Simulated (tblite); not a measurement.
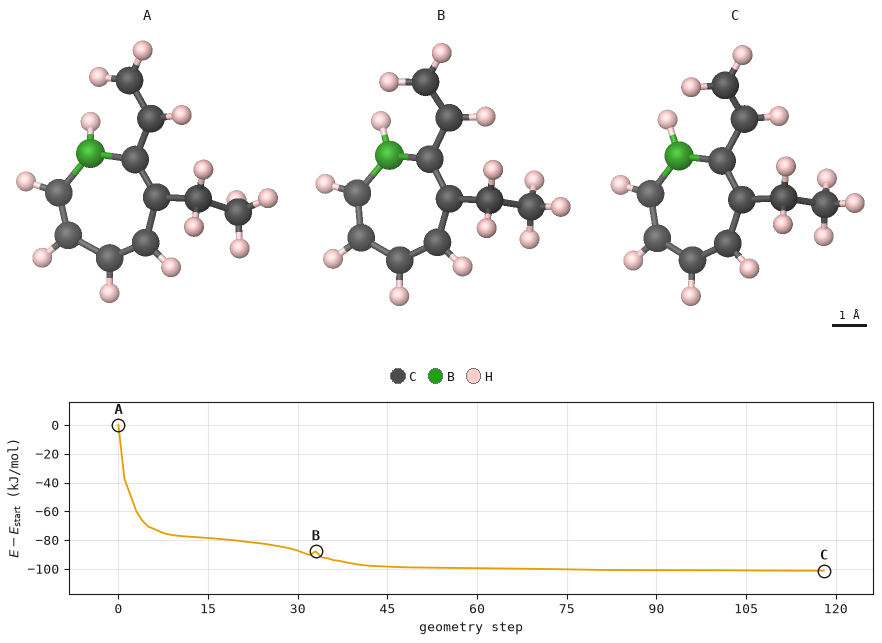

Frames of a relaxation of C10H13B, marked on the history of the run. A ball-and-stick model, seen at a tilt.

Method: tblite, GFN2-xTB geometry optimisation, gas phase. 

Q: Describe the path.

A: An H atom moves most after the best rigid fit: 1.34 Å. Largest moves by element: H 1.34 Å, C 0.45 Å, B 0.21 Å. Near-neighbour distances that change, for instance: C–C 1.491 → 1.416 Å, B–C 1.584 → 1.521 Å, C–C 1.472 → 1.410 Å, C–C 1.322 → 1.379 Å. Among the angles between lasting bonds that change: C–C–H 124.8° → 116.4°, C–C–H 112.3° → 119.3°, C–C–H 120.1° → 114.2°. Among other motions, torsion angles change about C–C by about 55°, C–C by about 30°. Over 118 geometry steps the energy falls by 101.2 kJ/mol. From step 0 to 33: an H atom moves most (0.83 Å), energy −87.8 kJ/mol. From step 33 to 118: H atoms move most (0.54 Å), energy −13.4 kJ/mol.

The GFN2-xTB geometry optimisation behind this (24 atoms in its input) took 0.97 s of wall time on 2 threads of Intel Xeon Platinum 8488C, with a peak memory of 0.18 GiB. The host was shared with other jobs, which can slow a run.
